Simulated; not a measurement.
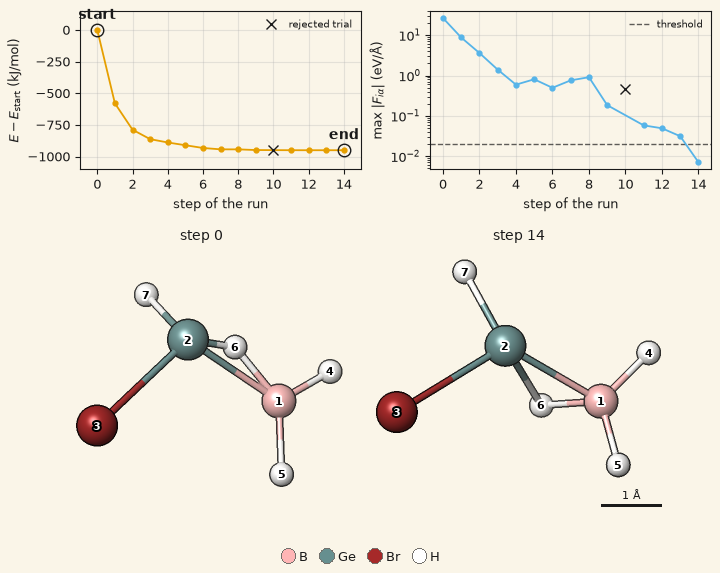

First and last geometry of a relaxation of BGeH$_{4}$Br, with the history of the run. Style: ball-and-stick. Shown at a tilt.

The run was meant to prepare an end point of a later path (hydrogen shift) calculation, from a guessed geometry; whether the relaxed structure still is that end point isn't judged here.

These are results of RKS B3LYP/def2-SVP, not measurements.

Input file:
```yaml
crystal:
  periodic: [false, false, false]
  atoms:
    - { symbol: B, position_ang: [-0.9969, -0.1486, -0.6758] }
    - { symbol: Ge, position_ang: [0.6094, -0.1119, 0.4611] }
    - { symbol: Br, position_ang: [1.5649, 2.001, 0.3953] }
    - { symbol: H, position_ang: [-1.6187, -1.075, -0.7973] }
    - { symbol: H, position_ang: [-1.3657, 0.8742, -1.2713] }
    - { symbol: H, position_ang: [-0.08947, -0.56798, -0.06786] }
    - { symbol: H, position_ang: [1.6401, -1.1592, -0.0771] }
basis:
  gaussian: { orbitals: def2-SVP }
hamiltonian:
  xc: b3lyp
relax:
  f_tol: 0.02
  max_steps: 50
```

Run as
```bash
dft run input.yaml --threads 2 --pin off --max-ram 3072MiB --backend cpu --events-out ev --progress --plain --runs-dir out
```

> What do the curves and the structures tell?

It converged. The largest move after the best rigid fit is that of H6, 1.38 Å. By element the largest moves are H 1.38 Å, Br 0.37 Å, Ge 0.11 Å, B 0.09 Å. Near-neighbour distances that change, for instance: Ge2–H6 0.988 → 1.970 Å, B1–H6 1.170 → 1.293 Å, B1–H4 1.122 → 1.206 Å, B1–H5 1.240 → 1.201 Å. Bond angles that change, for instance: Ge2–B1–H6 22.1° → 69.6°, H5–B1–H6 140.9° → 112.8°, B1–Ge2–H7 109.0° → 123.8°. After 13 accepted moves (14 points after the start) the energy has fallen by 949.9 kJ/mol. Largest force component: 27 eV/Å at the start, 0.0071 eV/Å at the end. The line search rejected the trial step at point 10 of the run, counted from 0. Cost: 33 s on 2 threads of Arm Neoverse V2 (shared host), peak memory 0.23 GiB.
